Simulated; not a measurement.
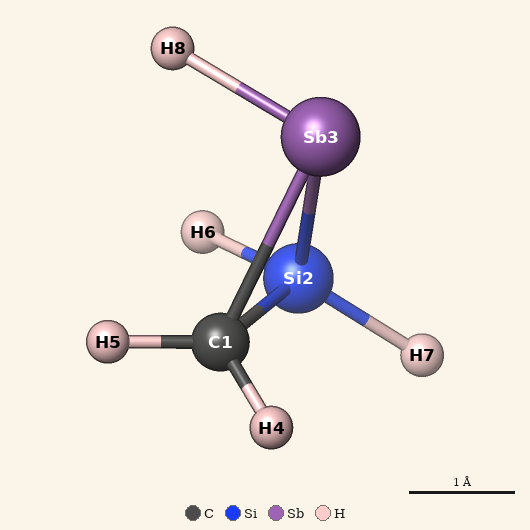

Orthographic view. Distant atoms are faded towards the background colour. The computed structure is the end point of a PBE0-D4/def2-TZVP optimisation.

Give the geometry as a Z-matrix, atoms in numerical order, with these reference atoms: 2 to 1; 3 to 1, 2; 4 to 1, 2, 3; 5 to 1, 4, 2; 6 to 2, 1, 5; 7 to 2, 6, 1; 8 to 3, 1, 5.

```
C  
Si   1   1.842
Sb   1   2.251   2    75.0
H    1   1.086   2   118.4   3  -105.5
H    1   1.085   4   112.8   2   148.8
H    2   1.479   1   117.7   5    -2.1
H    2   1.481   6   113.5   1   141.4
H    3   1.712   1    90.8   5   -30.3
```

The PBE0-D4/def2-TZVP relaxation behind this (8 atoms in its input) took 22 s of wall time on 2 threads of Intel Xeon 6975P-C. The host was shared, and the program was a development build.
